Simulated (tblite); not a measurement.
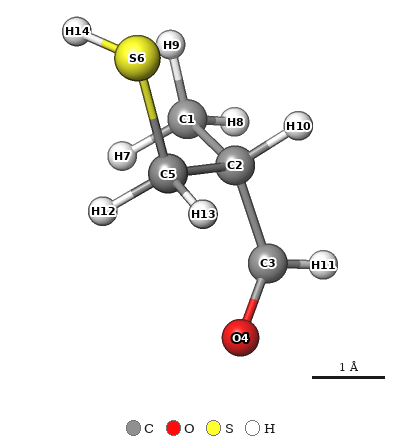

*The starting structure (ball-and-stick view, seen at a tilt; atoms are numbered from 1 in the order of the input).*

Bond lengths as drawn: C–C 1.51 to 1.54 Å, C–H 1.08 to 1.12 Å, C–O 1.21 Å, C–S 1.82 Å and H–S 1.34 Å.

## C$_{4}$H$_{8}$OS: geometry relaxation

- system: C$_{4}$H$_{8}$OS
- method: GFN2-xTB geometry optimisation, gas phase (tblite 0.8.0)

The input:
```
{"job": {"xc": "GFN2-xTB", "basis": "xTB", "kind": "relax"}, "charge": 0, "multiplicity": 1}
C     -0.149400     1.168400     0.662600
C     -0.331200     0.107600    -0.424800
C     -1.662600    -0.566800    -0.201200
O     -1.826000    -1.744600     0.047000
C      0.783900    -0.952500    -0.409500
S      2.401700    -0.270300    -0.894200
H     -0.061900     0.721200     1.652800
H     -1.020800     1.843100     0.696600
H      0.729000     1.789500     0.484600
H     -0.384200     0.584500    -1.394700
H     -2.550800     0.099600    -0.308700
H      0.879100    -1.425300     0.569100
H      0.544000    -1.743600    -1.124000
H      2.648800     0.388800     0.249200
```

The first line tells a small driver script what to run in tblite; the rest is the geometry in Å.

Launch command:
```bash
OMP_NUM_THREADS=1 python <driver script> task.json out
```

The program's output:
```
step      E/eV     max force
  0    -542.19410    1.361
  1    -542.20521    1.731
  2    -542.22409    0.187
  3    -542.22650    0.146
  4    -542.23110    0.155
  5    -542.23237    0.125
  6    -542.23326    0.064
  7    -542.23363    0.048
  8    -542.23390    0.050
  9    -542.23407    0.032
 10    -542.23407    0.032
 11    -542.23415    0.030
 12    -542.23431    0.043
 13    -542.23439    0.048
 14    -542.23452    0.055
 15    -542.23487    0.039
 16    -542.23498    0.034
 17    -542.23523    0.031
 18    -542.23539    0.046
 19    -542.23556    0.046
 20    -542.23570    0.031
 21    -542.23582    0.029
 22    -542.23589    0.027
 23    -542.23593    0.023
 24    -542.23598    0.026
 25    -542.23606    0.034
 26    -542.23616    0.038
 27    -542.23626    0.031
 28    -542.23637    0.028
 29    -542.23650    0.032
 30    -542.23665    0.041
 31    -542.23683    0.038
 32    -542.23700    0.039
 33    -542.23718    0.036
 34    -542.23740    0.045
 35    -542.23762    0.050
 36    -542.23779    0.049
 37    -542.23791    0.035
 38    -542.23800    0.021
 39    -542.23808    0.024
 40    -542.23813    0.022
 41    -542.23815    0.038
 42    -542.23817    0.022
 43    -542.23820    0.014
 44    -542.23825    0.012
 45    -542.23827    0.010
 46    -542.23829    0.009
 47    -542.23830    0.008
 48    -542.23830    0.007
 49    -542.23831    0.006
 50    -542.23832    0.006
 51    -542.23833    0.006
 52    -542.23834    0.006
 53    -542.23834    0.009
 54    -542.23836    0.011
 55    -542.23837    0.011
 56    -542.23839    0.010
 57    -542.23841    0.010
 58    -542.23842    0.016
 59    -542.23844    0.020
 60    -542.23846    0.014
 61    -542.23847    0.007
 62    -542.23847    0.007
 63    -542.23848    0.013
 64    -542.23849    0.016
 65    -542.23851    0.017
 66    -542.23853    0.013
 67    -542.23855    0.015
 68    -542.23858    0.012
 69    -542.23859    0.010
 70    -542.23860    0.008
 71    -542.23861    0.007
 72    -542.23862    0.007
 73    -542.23863    0.007
 74    -542.23863    0.006
 75    -542.23863    0.006
 76    -542.23864    0.005
 77    -542.23864    0.006
 78    -542.23865    0.005
 79    -542.23865    0.005
 80    -542.23865    0.006
 81    -542.23866    0.008
 82    -542.23867    0.011
 83    -542.23868    0.009
 84    -542.23869    0.006
 85    -542.23869    0.004
 86    -542.23869    0.005
 87    -542.23870    0.008
 88    -542.23870    0.006
 89    -542.23870    0.006
 90    -542.23871    0.008
 91    -542.23871    0.007
 92    -542.23872    0.009
 93    -542.23873    0.007
 94    -542.23873    0.006
 95    -542.23873    0.004
```

Trajectory as extended XYZ (Å, eV, eV/Å), 12 frames, from step=0 to step=95:
```
14
Properties=species:S:1:pos:R:3:forces:R:3 step=0 energy=-542.19410
C    -0.1494    1.1684    0.6626   -0.3440   0.5310   0.1830
C    -0.3312    0.1076   -0.4248    0.0430  -0.5200   0.6310
C    -1.6626   -0.5668   -0.2012   -0.4830  -1.2690   0.0880
O    -1.8260   -1.7446    0.0470    0.2500   1.2730  -0.2160
C     0.7839   -0.9525   -0.4095   -0.2590   0.1150   0.0190
S     2.4017   -0.2703   -0.8942    0.0510   0.0510   0.1190
H    -0.0619    0.7212    1.6528    0.0480  -0.1180  -0.1180
H    -1.0208    1.8431    0.6966    0.2920  -0.2610  -0.1110
H     0.7290    1.7895    0.4846   -0.0430  -0.1480  -0.0850
H    -0.3842    0.5845   -1.3947    0.1050   0.2140  -0.3470
H    -2.5508    0.0996   -0.3087    0.3070  -0.0140   0.0790
H     0.8791   -1.4253    0.5691   -0.0200   0.1430   0.0060
H     0.5440   -1.7436   -1.1240    0.1220   0.1390  -0.0600
H     2.6488    0.3888    0.2492   -0.0690  -0.1360  -0.1880
14
Properties=species:S:1:pos:R:3:forces:R:3 step=8 energy=-542.23390
C    -0.1618    1.1727    0.6685    0.0130  -0.0160   0.0060
C    -0.3370    0.0967   -0.4084   -0.0200   0.0210  -0.0110
C    -1.6699   -0.5822   -0.2036   -0.0050  -0.0010  -0.0120
O    -1.8307   -1.7418    0.0469   -0.0230   0.0210  -0.0110
C     0.7770   -0.9436   -0.4005    0.0010  -0.0100   0.0050
S     2.3967   -0.2722   -0.8956    0.0340   0.0360   0.0050
H    -0.0585    0.7105    1.6488   -0.0200   0.0150  -0.0060
H    -1.0216    1.8388    0.6848    0.0020  -0.0180   0.0040
H     0.7248    1.7697    0.4670   -0.0070  -0.0180  -0.0130
H    -0.3677    0.5890   -1.3884   -0.0020  -0.0070   0.0040
H    -2.5295    0.1111   -0.3002    0.0070   0.0020   0.0290
H     0.8760   -1.4078    0.5795    0.0050  -0.0010   0.0050
H     0.5590   -1.7197   -1.1337    0.0000  -0.0230   0.0050
H     2.6425    0.3783    0.2398    0.0140  -0.0020  -0.0080
14
Properties=species:S:1:pos:R:3:forces:R:3 step=17 energy=-542.23523
C    -0.1636    1.1671    0.6658   -0.0020   0.0060   0.0020
C    -0.3386    0.0919   -0.4117   -0.0120   0.0080   0.0150
C    -1.6751   -0.5790   -0.2040   -0.0020  -0.0300  -0.0070
O    -1.8465   -1.7398    0.0341   -0.0040   0.0240  -0.0180
C     0.7808   -0.9442   -0.4014   -0.0190   0.0030   0.0190
S     2.3976   -0.2594   -0.8965    0.0090   0.0050  -0.0150
H    -0.0661    0.7107    1.6493    0.0070  -0.0150  -0.0180
H    -1.0232    1.8331    0.6816    0.0050   0.0080  -0.0170
H     0.7246    1.7601    0.4615   -0.0050   0.0040   0.0100
H    -0.3688    0.5859   -1.3911    0.0000  -0.0180   0.0120
H    -2.5288    0.1248   -0.2795    0.0190  -0.0020   0.0140
H     0.8844   -1.4029    0.5804    0.0040   0.0060   0.0240
H     0.5671   -1.7295   -1.1267    0.0130   0.0180  -0.0120
H     2.6556    0.3806    0.2430   -0.0140  -0.0170  -0.0090
14
Properties=species:S:1:pos:R:3:forces:R:3 step=25 energy=-542.23606
C    -0.1649    1.1664    0.6635   -0.0050   0.0000   0.0000
C    -0.3398    0.0879   -0.4100   -0.0060   0.0100   0.0020
C    -1.6783   -0.5795   -0.2041    0.0050  -0.0110   0.0120
O    -1.8597   -1.7426    0.0130    0.0110   0.0210  -0.0240
C     0.7836   -0.9426   -0.3969   -0.0200  -0.0110   0.0040
S     2.3942   -0.2506   -0.9016    0.0190   0.0050  -0.0090
H    -0.0715    0.7069    1.6459    0.0040   0.0150  -0.0040
H    -1.0230    1.8343    0.6741    0.0060   0.0060  -0.0010
H     0.7253    1.7578    0.4621   -0.0100  -0.0090   0.0070
H    -0.3704    0.5756   -1.3921   -0.0010   0.0040  -0.0010
H    -2.5242    0.1359   -0.2573    0.0040  -0.0160   0.0060
H     0.8925   -1.3959    0.5868    0.0050  -0.0030   0.0130
H     0.5754   -1.7293   -1.1213   -0.0110  -0.0130  -0.0070
H     2.6602    0.3754    0.2426    0.0000   0.0000   0.0010
14
Properties=species:S:1:pos:R:3:forces:R:3 step=34 energy=-542.23740
C    -0.1675    1.1751    0.6625    0.0120  -0.0070  -0.0020
C    -0.3405    0.0880   -0.4024   -0.0130   0.0150   0.0030
C    -1.6771   -0.5851   -0.2091    0.0000  -0.0270   0.0360
O    -1.8561   -1.7601   -0.0658   -0.0160   0.0240  -0.0170
C     0.7832   -0.9437   -0.3893   -0.0270   0.0110   0.0150
S     2.3871   -0.2499   -0.9107    0.0360  -0.0030  -0.0210
H    -0.0836    0.7260    1.6506   -0.0190   0.0060  -0.0060
H    -1.0186    1.8530    0.6585    0.0170  -0.0240   0.0000
H     0.7304    1.7564    0.4664   -0.0060  -0.0020  -0.0150
H    -0.3734    0.5677   -1.3889    0.0140   0.0180   0.0010
H    -2.5220    0.1332   -0.2002    0.0060  -0.0210  -0.0020
H     0.9067   -1.3854    0.5979   -0.0210  -0.0060   0.0140
H     0.5639   -1.7391   -1.1019    0.0140   0.0150   0.0010
H     2.6669    0.3635    0.2373    0.0040   0.0030  -0.0070
14
Properties=species:S:1:pos:R:3:forces:R:3 step=43 energy=-542.23820
C    -0.1685    1.1797    0.6616   -0.0020  -0.0010   0.0010
C    -0.3420    0.0878   -0.3962   -0.0060   0.0060  -0.0020
C    -1.6775   -0.5908   -0.2110   -0.0020  -0.0080   0.0070
O    -1.8607   -1.7710   -0.1305    0.0050   0.0010  -0.0030
C     0.7833   -0.9416   -0.3806   -0.0130   0.0020   0.0040
S     2.3864   -0.2547   -0.9177    0.0090  -0.0090  -0.0020
H    -0.0972    0.7403    1.6546    0.0040  -0.0030  -0.0030
H    -1.0148    1.8624    0.6453    0.0020   0.0000   0.0000
H     0.7343    1.7525    0.4637   -0.0050   0.0000   0.0080
H    -0.3729    0.5673   -1.3833    0.0000  -0.0030  -0.0080
H    -2.5205    0.1263   -0.1508    0.0010   0.0080  -0.0020
H     0.9081   -1.3758    0.6101    0.0000  -0.0040   0.0020
H     0.5619   -1.7416   -1.0869    0.0030   0.0000   0.0000
H     2.6793    0.3587    0.2267    0.0050   0.0100  -0.0030
14
Properties=species:S:1:pos:R:3:forces:R:3 step=51 energy=-542.23833
C    -0.1691    1.1799    0.6618    0.0000   0.0000   0.0030
C    -0.3419    0.0888   -0.3969    0.0010   0.0030   0.0010
C    -1.6774   -0.5906   -0.2112    0.0040  -0.0010   0.0020
O    -1.8592   -1.7710   -0.1315   -0.0030   0.0050  -0.0020
C     0.7828   -0.9415   -0.3794   -0.0060   0.0000  -0.0010
S     2.3897   -0.2617   -0.9159   -0.0030  -0.0030  -0.0010
H    -0.0972    0.7381    1.6537    0.0010   0.0000   0.0020
H    -1.0155    1.8624    0.6472   -0.0010  -0.0030  -0.0010
H     0.7334    1.7540    0.4662   -0.0020  -0.0020   0.0010
H    -0.3734    0.5672   -1.3846    0.0050  -0.0010  -0.0020
H    -2.5204    0.1267   -0.1506    0.0040  -0.0010  -0.0010
H     0.9043   -1.3772    0.6112    0.0030   0.0040  -0.0010
H     0.5615   -1.7407   -1.0866    0.0010  -0.0030   0.0000
H     2.6817    0.3652    0.2217   -0.0050   0.0030  -0.0010
14
Properties=species:S:1:pos:R:3:forces:R:3 step=60 energy=-542.23846
C    -0.1698    1.1789    0.6631    0.0020   0.0030   0.0030
C    -0.3391    0.0886   -0.3966    0.0050   0.0040   0.0040
C    -1.6759   -0.5891   -0.2143    0.0080   0.0090  -0.0020
O    -1.8614   -1.7697   -0.1519   -0.0080  -0.0120  -0.0010
C     0.7834   -0.9438   -0.3759   -0.0050  -0.0010   0.0020
S     2.3908   -0.2717   -0.9191   -0.0050   0.0010  -0.0020
H    -0.1005    0.7366    1.6551    0.0010  -0.0010   0.0010
H    -1.0174    1.8599    0.6462    0.0010   0.0010   0.0010
H     0.7320    1.7551    0.4715    0.0020  -0.0020  -0.0020
H    -0.3660    0.5666   -1.3847   -0.0020  -0.0010   0.0020
H    -2.5153    0.1304   -0.1365   -0.0050   0.0000  -0.0060
H     0.9065   -1.3730    0.6174    0.0010  -0.0020   0.0010
H     0.5582   -1.7470   -1.0773    0.0030  -0.0030   0.0000
H     2.6738    0.3777    0.2081    0.0020   0.0040  -0.0020
14
Properties=species:S:1:pos:R:3:forces:R:3 step=69 energy=-542.23859
C    -0.1679    1.1768    0.6673   -0.0020  -0.0010   0.0030
C    -0.3369    0.0867   -0.3929    0.0040   0.0060   0.0000
C    -1.6765   -0.5872   -0.2190    0.0060   0.0040  -0.0030
O    -1.8664   -1.7676   -0.1634   -0.0080  -0.0050   0.0020
C     0.7834   -0.9482   -0.3705   -0.0020   0.0060   0.0020
S     2.3884   -0.2784   -0.9230    0.0030  -0.0030  -0.0010
H    -0.0979    0.7344    1.6590    0.0030  -0.0020   0.0010
H    -1.0166    1.8566    0.6512    0.0020   0.0010  -0.0010
H     0.7330    1.7549    0.4756   -0.0040  -0.0070  -0.0010
H    -0.3592    0.5658   -1.3806   -0.0010  -0.0010  -0.0040
H    -2.5140    0.1351   -0.1442   -0.0040  -0.0040  -0.0010
H     0.9082   -1.3736    0.6243    0.0060   0.0020  -0.0010
H     0.5572   -1.7543   -1.0685   -0.0040   0.0050   0.0050
H     2.6645    0.3986    0.1896    0.0010   0.0000   0.0010
14
Properties=species:S:1:pos:R:3:forces:R:3 step=77 energy=-542.23864
C    -0.1679    1.1758    0.6690    0.0000  -0.0010   0.0000
C    -0.3366    0.0863   -0.3917    0.0030   0.0030   0.0000
C    -1.6774   -0.5870   -0.2215    0.0050   0.0040  -0.0010
O    -1.8693   -1.7672   -0.1697    0.0000  -0.0030   0.0010
C     0.7838   -0.9483   -0.3680   -0.0030   0.0010   0.0000
S     2.3887   -0.2813   -0.9249   -0.0030  -0.0010  -0.0020
H    -0.0973    0.7330    1.6607   -0.0010   0.0000  -0.0020
H    -1.0160    1.8563    0.6531    0.0030   0.0000   0.0010
H     0.7337    1.7527    0.4769   -0.0040  -0.0010   0.0020
H    -0.3574    0.5652   -1.3797   -0.0010   0.0010   0.0000
H    -2.5144    0.1358   -0.1464   -0.0010  -0.0010  -0.0010
H     0.9117   -1.3711    0.6276   -0.0010   0.0030   0.0000
H     0.5550   -1.7558   -1.0633    0.0020  -0.0020   0.0020
H     2.6626    0.4049    0.1827    0.0020  -0.0020   0.0000
14
Properties=species:S:1:pos:R:3:forces:R:3 step=86 energy=-542.23869
C    -0.1684    1.1743    0.6714   -0.0010   0.0010  -0.0010
C    -0.3364    0.0870   -0.3917    0.0030   0.0020   0.0020
C    -1.6775   -0.5864   -0.2252    0.0040   0.0030   0.0010
O    -1.8694   -1.7667   -0.1752   -0.0020  -0.0020   0.0010
C     0.7838   -0.9477   -0.3652   -0.0020   0.0000   0.0010
S     2.3870   -0.2844   -0.9308   -0.0020  -0.0010  -0.0020
H    -0.0993    0.7288    1.6620   -0.0020   0.0020  -0.0020
H    -1.0153    1.8562    0.6566   -0.0010  -0.0020  -0.0020
H     0.7339    1.7507    0.4817   -0.0020  -0.0020   0.0030
H    -0.3556    0.5672   -1.3791    0.0030  -0.0010   0.0020
H    -2.5148    0.1363   -0.1513   -0.0010   0.0000  -0.0010
H     0.9140   -1.3630    0.6332    0.0020  -0.0010  -0.0010
H     0.5536   -1.7605   -1.0539   -0.0020   0.0010   0.0000
H     2.6639    0.4078    0.1723    0.0040   0.0010   0.0000
14
Properties=species:S:1:pos:R:3:forces:R:3 step=95 energy=-542.23873
C    -0.1703    1.1733    0.6740   -0.0020   0.0020   0.0000
C    -0.3356    0.0873   -0.3906    0.0020   0.0010   0.0020
C    -1.6775   -0.5853   -0.2277    0.0030   0.0010   0.0010
O    -1.8696   -1.7656   -0.1768   -0.0030  -0.0020   0.0000
C     0.7841   -0.9476   -0.3626    0.0000   0.0020  -0.0010
S     2.3849   -0.2862   -0.9375    0.0020  -0.0030  -0.0010
H    -0.1046    0.7268    1.6644   -0.0010   0.0020  -0.0020
H    -1.0172    1.8550    0.6567   -0.0020   0.0020   0.0010
H     0.7327    1.7498    0.4880    0.0000  -0.0020   0.0020
H    -0.3512    0.5683   -1.3777   -0.0020   0.0000   0.0020
H    -2.5151    0.1373   -0.1569    0.0020   0.0000  -0.0010
H     0.9182   -1.3590    0.6369    0.0000  -0.0010  -0.0030
H     0.5507   -1.7628   -1.0475    0.0040  -0.0010   0.0010
H     2.6699    0.4082    0.1623   -0.0020  -0.0020  -0.0010
```

Results in brief:

```tsv
quantity	value
outcome	converged
total energy	−542.2387 eV
hardware	1 CPU thread, shared host
wall time	0.68 s
peak memory	0.19 GiB
```

Hardware used: one thread of Intel Xeon Platinum 8259CL. The machine was shared with other jobs.
